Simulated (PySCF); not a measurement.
# C$_{2}$H$_{7}$NP (charge −1): energy and gradient calculation

- system: C$_{2}$H$_{7}$NP, charge −1
- method: HF/3-21G, RHF (PySCF 2.14.0)

The geometry comes from this level: GFN2-xTB. Figures and captions count atoms from 1; the log counts them from 0 in places.

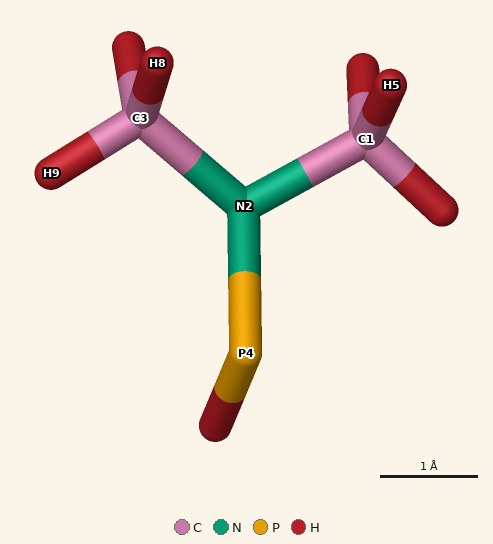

The structure (stick view, seen at a tilt; atoms are numbered from 1 in the order of the input). Bond lengths as drawn: C–H 1.09 to 1.10 Å, C–N 1.44 Å, H–P 1.37 Å and N–P 1.78 Å.

### Results in brief

| quantity | value |
| --- | --- |
| outcome | converged |
| total energy | −472.448539 hartree |
| basis functions | 54 |
| largest force | 1.949 eV/Å |
| HOMO | −0.60 eV |
| LUMO | 11.12 eV |
| hardware | 1 thread of Intel Xeon @ 2.70GHz, 189 GiB of memory available, shared host |
| wall time | 2.3 s |
| peak memory | 0.12 GiB |

The record of the run, not the program, notes: dipole of an ion depends on the origin.

### Input file (job.py)
```python
import pyscf.grad
from pyscf import gto, scf

mol = gto.Mole()
mol.atom = '''
C     -1.299791     2.022820    -0.013323
N     -0.481332    -0.570848    -0.123191
C      1.932566    -0.877929     1.098158
P     -0.752867    -2.029320    -3.144466
H      0.077290     3.370969    -0.813017
H     -1.623615     2.552132     1.973706
H     -3.061848     2.197317    -1.057415
H      3.419497     0.374222     0.339886
H      2.540793    -2.827673     0.862377
H      1.727266    -0.462983     3.128007
H     -2.477979    -3.748706    -2.250739
'''
mol.verbose = 4
mol.basis = '3-21g'
mol.unit = 'bohr'
mol.max_memory = 1860
mol.spin = 0
mol.charge = -1
mol.build()

myscf = scf.RHF(mol)
myscf.conv_tol = 1e-10
myscf.kernel()
if not myscf.converged:
    myscf = myscf.newton().run(myscf.mo_coeff, myscf.mo_occ)

e_final = myscf.e_tot
print('E = %.10f Eh' % e_final)
grad = myscf.Gradients().kernel()
dip = myscf.dip_moment()
pop, q = myscf.mulliken_pop()
```

Launched with:
```bash
OMP_NUM_THREADS=1 python job.py
```

### Log
```
PySCF version 2.14.0

[INPUT] num. atoms = 11
[INPUT] num. electrons = 42
[INPUT] charge = -1
[INPUT] spin (= nelec alpha-beta = 2S) = 0
[INPUT] symmetry False subgroup None
[INPUT] Mole.unit = bohr
[INPUT] Symbol           X                Y                Z      unit          X                Y                Z       unit  Magmom
[INPUT]  1 C     -0.687819776159   1.070430245793  -0.007050227981 AA   -1.299791000000   2.022820000000  -0.013323000000 Bohr   0.0
[INPUT]  2 N     -0.254709925287  -0.302079752499  -0.065189869790 AA   -0.481332000000  -0.570848000000  -0.123191000000 Bohr   0.0
[INPUT]  3 C      1.022669885799  -0.464580019606   0.581120187589 AA    1.932566000000  -0.877929000000   1.098158000000 Bohr   0.0
[INPUT]  4 P     -0.398400059254  -1.073869897664  -1.663979747713 AA   -0.752867000000  -2.029320000000  -3.144466000000 Bohr   0.0
[INPUT]  5 H      0.040900106632   1.783839973518  -0.430230068491 AA    0.077290000000   3.370969000000  -0.813017000000 Bohr   0.0
[INPUT]  6 H     -0.859180057308   1.350530093660   1.044440236256 AA   -1.623615000000   2.552132000000   1.973706000000 Bohr   0.0
[INPUT]  7 H     -1.620260184901   1.162770081567  -0.559559920485 AA   -3.061848000000   2.197317000000  -1.057415000000 Bohr   0.0
[INPUT]  8 H      1.809519885209   0.198029754225   0.179859925511 AA    3.419497000000   0.374222000000   0.339886000000 Bohr   0.0
[INPUT]  9 H      1.344529753265  -1.496340111534   0.456350255622 AA    2.540793000000  -2.827673000000   0.862377000000 Bohr   0.0
[INPUT] 10 H      0.914029804397  -0.245000052643   1.655270019998 AA    1.727266000000  -0.462983000000   3.128007000000 Bohr   0.0
[INPUT] 11 H     -1.311290015938  -1.983729785639  -1.191039786529 AA   -2.477979000000  -3.748706000000  -2.250739000000 Bohr   0.0

nuclear repulsion = 168.244907392736
number of shells = 36
number of NR pGTOs = 93
number of NR cGTOs = 54
basis = 3-21g
ecp = {}

******** <class 'pyscf.scf.hf.RHF'> ********
method = RHF
initial guess = minao
damping factor = 0
level_shift factor = 0
DIIS = <class 'pyscf.scf.diis.CDIIS'>
diis_start_cycle = 1
diis_space = 8
diis_damp = 0
SCF conv_tol = 1e-10
SCF conv_tol_grad = None
SCF max_cycles = 50
direct_scf = True
direct_scf_tol = 1e-13
Set gradient conv threshold to 1e-05
Initial guess from minao.
init E= -472.626547754816
  HOMO = -0.161709594645947  LUMO = 0.0855650075389041  gap/eV = 6.72868
cycle= 1 E= -472.399569452147  delta_E= 0.227  |g|= 0.351  |ddm|= 3.06
  HOMO = 0.0276778795760784  LUMO = 0.407639497150224  gap/eV = 10.33928
cycle= 2 E= -472.444364446311  delta_E= -0.0448  |g|= 0.104  |ddm|= 0.698
  HOMO = -0.0224952077525167  LUMO = 0.406727606576165  gap/eV = 11.67975
cycle= 3 E= -472.447996367868  delta_E= -0.00363  |g|= 0.0312  |ddm|= 0.204
  HOMO = -0.0226047562270755  LUMO = 0.407809642382456  gap/eV = 11.71217
cycle= 4 E= -472.448478057035  delta_E= -0.000482  |g|= 0.00868  |ddm|= 0.074
  HOMO = -0.0215353825988984  LUMO = 0.408603825749168  gap/eV = 11.70468
cycle= 5 E= -472.44852791784  delta_E= -4.99e-05  |g|= 0.00395  |ddm|= 0.0242
  HOMO = -0.0219724304285673  LUMO = 0.40864940817175  gap/eV = 11.71782
cycle= 6 E= -472.448538402979  delta_E= -1.05e-05  |g|= 0.00102  |ddm|= 0.0136
  HOMO = -0.0222119630376318  LUMO = 0.408497160155192  gap/eV = 11.72019
cycle= 7 E= -472.448539048615  delta_E= -6.46e-07  |g|= 0.000315  |ddm|= 0.00281
  HOMO = -0.0222088106054654  LUMO = 0.408526597501497  gap/eV = 11.72091
cycle= 8 E= -472.448539123165  delta_E= -7.46e-08  |g|= 6.22e-05  |ddm|= 0.0011
  HOMO = -0.0222041987226866  LUMO = 0.408525965360737  gap/eV = 11.72076
cycle= 9 E= -472.448539127046  delta_E= -3.88e-09  |g|= 1.24e-05  |ddm|= 0.000283
  HOMO = -0.0222046488384851  LUMO = 0.408525946252856  gap/eV = 11.72078
cycle= 10 E= -472.4485391272  delta_E= -1.54e-10  |g|= 2.27e-06  |ddm|= 5.68e-05
  HOMO = -0.0222046624114736  LUMO = 0.408526002628101  gap/eV = 11.72078
cycle= 11 E= -472.448539127206  delta_E= -6.03e-12  |g|= 5.69e-07  |ddm|= 1.05e-05
  HOMO = -0.0222046869549746  LUMO = 0.40852600818873  gap/eV = 11.72078
```

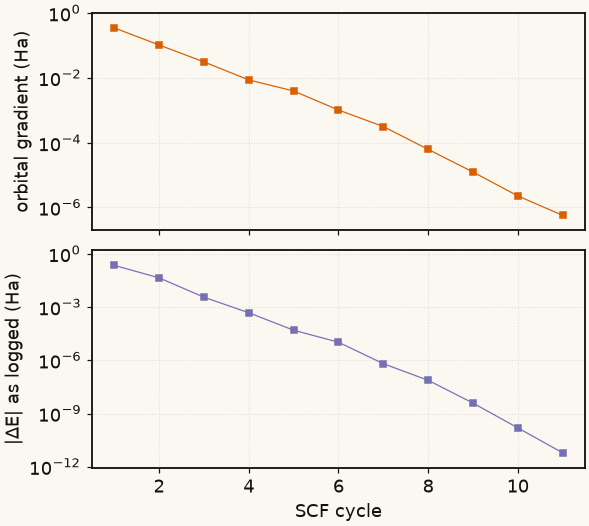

Convergence of the self-consistent field: orbital gradient and size of the energy change against the SCF cycle. The residual falls at every step.

```
Extra cycle  E= -472.448539127206  delta_E= 2.27e-13  |g|= 3.01e-07  |ddm|= 2.13e-06
converged SCF energy = -472.448539127206
E = -472.4485391272 Eh

******** <class 'pyscf.grad.rhf.Gradients'> for <class 'pyscf.scf.hf.RHF'> ********
unit = Eh/Bohr
--------------- RHF gradients ---------------
         x                y                z
0 C     0.0097729014    -0.0089855769    -0.0105653196
1 N    -0.0097849308    -0.0133009720    -0.0054808176
2 C    -0.0050293307     0.0042117191    -0.0155650460
3 P    -0.0127078056    -0.0019587900     0.0356471135
4 H     0.0032419043     0.0013038496    -0.0009653851
5 H    -0.0002941031    -0.0046869870     0.0048685312
6 H    -0.0045758807    -0.0022929956    -0.0040207523
7 H     0.0014590514     0.0030914814    -0.0016058702
8 H    -0.0005691571    -0.0061289351    -0.0027308146
9 H    -0.0061062888     0.0005418331     0.0029407529
10 H     0.0245936398     0.0282053734    -0.0025223924
----------------------------------------------

WARN: System has nonzero charge -1; the dipole moment is origin-dependent.
Location of origin: [0. 0. 0.]

Dipole moment(X, Y, Z, Debye):  1.83784,  4.43714,  6.37010
 ** Mulliken pop  **
pop of  0 C 1s            1.98795
pop of  0 C 2s            0.36563
pop of  0 C 3s            1.01321
pop of  0 C 2px           0.54121
pop of  0 C 2py           0.50210
pop of  0 C 2pz           0.53522
pop of  0 C 3px           0.51647
pop of  0 C 3py           0.31510
pop of  0 C 3pz           0.50254
pop of  1 N 1s            1.98809
pop of  1 N 2s            0.34443
pop of  1 N 3s            1.38375
pop of  1 N 2px           0.60581
pop of  1 N 2py           0.56904
pop of  1 N 2pz           0.61933
pop of  1 N 3px           0.74684
pop of  1 N 3py           0.71729
pop of  1 N 3pz           0.87713
pop of  2 C 1s            1.98796
pop of  2 C 2s            0.36573
pop of  2 C 3s            1.01316
pop of  2 C 2px           0.50718
pop of  2 C 2py           0.55051
pop of  2 C 2pz           0.52032
pop of  2 C 3px           0.34440
pop of  2 C 3py           0.53746
pop of  2 C 3pz           0.45165
pop of  3 P 1s            1.99858
pop of  3 P 2s            1.97021
pop of  3 P 3s            0.71880
pop of  3 P 4s            1.08915
pop of  3 P 2px           1.96003
pop of  3 P 2py           1.95653
pop of  3 P 2pz           1.95353
pop of  3 P 3px           0.65188
pop of  3 P 3py           0.56489
pop of  3 P 3pz           0.48662
pop of  3 P 4px           0.87100
pop of  3 P 4py           0.62826
pop of  3 P 4pz           0.39198
pop of  4 H 1s            0.47811
pop of  4 H 2s            0.41115
pop of  5 H 1s            0.47982
pop of  5 H 2s            0.40245
pop of  6 H 1s            0.47652
pop of  6 H 2s            0.33214
pop of  7 H 1s            0.47796
pop of  7 H 2s            0.41103
pop of  8 H 1s            0.47655
pop of  8 H 2s            0.33279
pop of  9 H 1s            0.47980
pop of  9 H 2s            0.40290
pop of  10 H 1s           0.45994
pop of  10 H 2s           0.72784
 ** Mulliken atomic charges  **
charge of    0C =     -0.27945
charge of    1N =     -0.85170
charge of    2C =     -0.27837
charge of    3P =     -0.24148
charge of    4H =      0.11074
charge of    5H =      0.11772
charge of    6H =      0.19134
charge of    7H =      0.11101
charge of    8H =      0.19065
charge of    9H =      0.11730
charge of   10H =     -0.18778
```

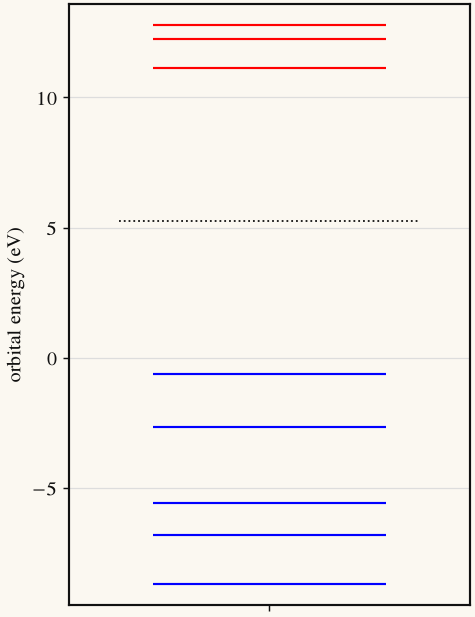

Orbital energies near the frontier; the dotted line parts filled from empty levels, and levels within 0.02 eV of each other stand side by side. Highest filled −0.60 eV, lowest empty 11.12 eV, 11.72 eV apart.
